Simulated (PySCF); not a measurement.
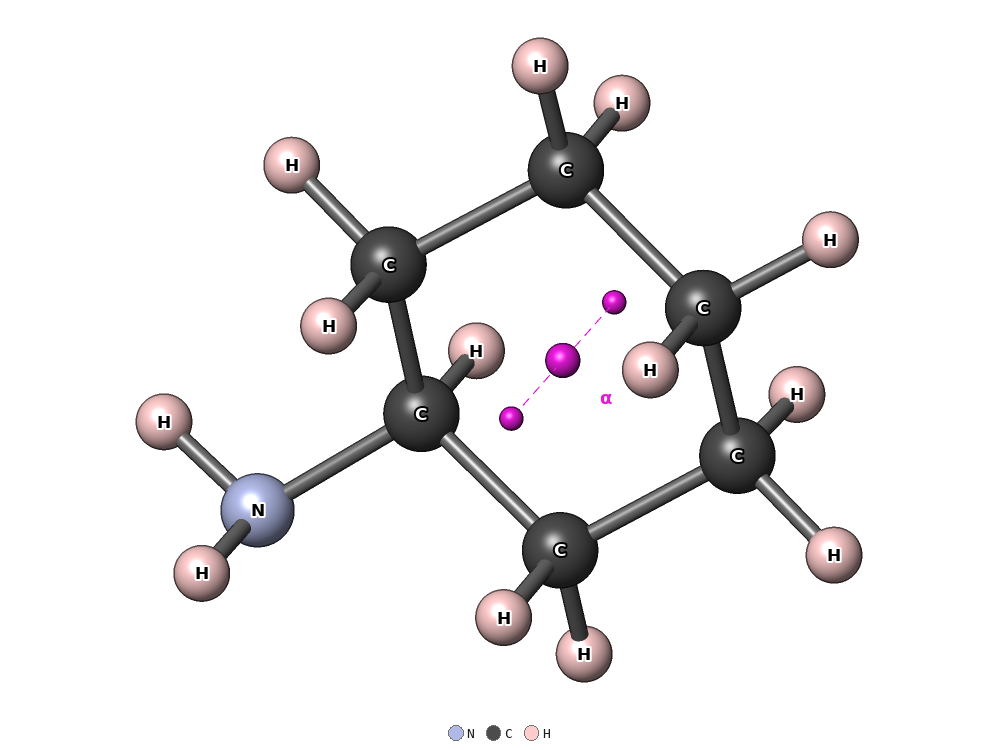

The small points mark where nucleus-independent chemical shifts (NICS) were computed: at the centre of each lettered ring and 1 Å above and below it. Computed geometry: GFN2-xTB optimisation. No frequency run is at hand to confirm it as a minimum. Properties computed with GIAO PBE0/pcSseg-1 NMR shielding, non-relativistic, gas phase (PySCF 2.14.0).

Give NICS(0), NICS(1) and the out-of-plane component NICS(1)zz for each ring (means of the two sides).

| ring | members | NICS(0) | NICS(1) | NICS(1)zz |
| --- | --- | --- | --- | --- |
| α | C6 | −3.0 | −2.7 | 2.3 |

Values in ppm.

What do the values say about the ring currents?

Answer. Ring α: weak, as in a non-aromatic ring. NICS is one index among several.

The PBE0/pcSseg-1 NMR shielding run behind this (20 atoms in its input) took 20 s (wall time) on one thread (processor not recorded).
